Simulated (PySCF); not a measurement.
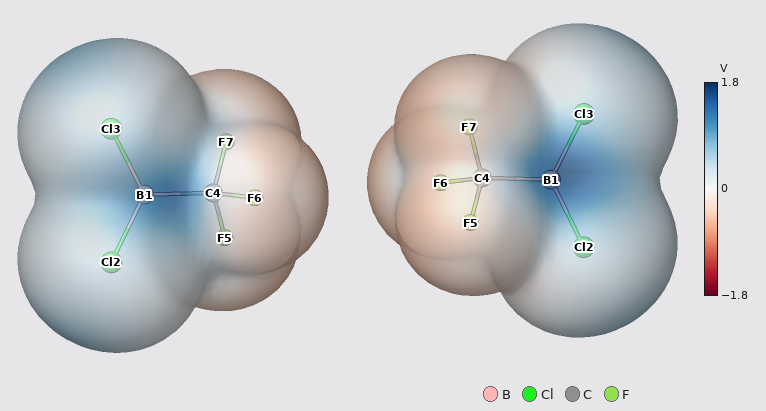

Figure. BCl2(CF3) (CBCl₂F₃). Electrostatic potential on the surface of electron density 0.001 a.u. (back view left, front view right).

Method: PBE0/aug-cc-pVDZ; geometry: GFN2-xTB; program: PySCF. No frequency check shows the geometry to be a minimum. GFN2-xTB bond lengths at metals and heavier atoms can be off by up to 0.1 Å and shapes distorted, which carries into these values.

Coordinates in Å:

```
B1      -0.5763    0.0002   -0.0162
Cl2     -1.3728   -1.4925   -0.0035
Cl3     -1.3785    1.4898   -0.0034
C4       1.0757    0.0016   -0.0069
F5       1.6167   -1.0486   -0.6514
F6       1.5674   -0.0446    1.2499
F7       1.6158    1.0973   -0.5719
```

> Where are the extremes of the potential on the surface?

Highest: 1.73 V, over B1, off the plane of its three bonds (1.8 Å). Further maxima include 1.43 V, over B1, off the plane of its three bonds (1.8 Å); 0.66 V, 2.0 Å from Cl2, and at like points elsewhere. Lowest: −0.51 V, 1.7 Å from F7, and at like points elsewhere. Further minima include 0.12 V, 2.1 Å from Cl3, and at like points elsewhere. The surface is sampled at points, so like sites can differ by a few per cent and only the strongest of them is named.

> Does Cl2 carry a σ-hole?

Yes: a local maximum of +0.66 V lies on the extension of the B1–Cl2 bond.

> What volume does the surface enclose, and what is the dipole moment?

About 122 Å³; the dipole moment is 1.9 D.

The PySCF run behind this (7 atoms in its input) took 16 s (wall time) on one thread of Intel Xeon Platinum 8488C (Sapphire Rapids). The host was shared, so the time is rough.
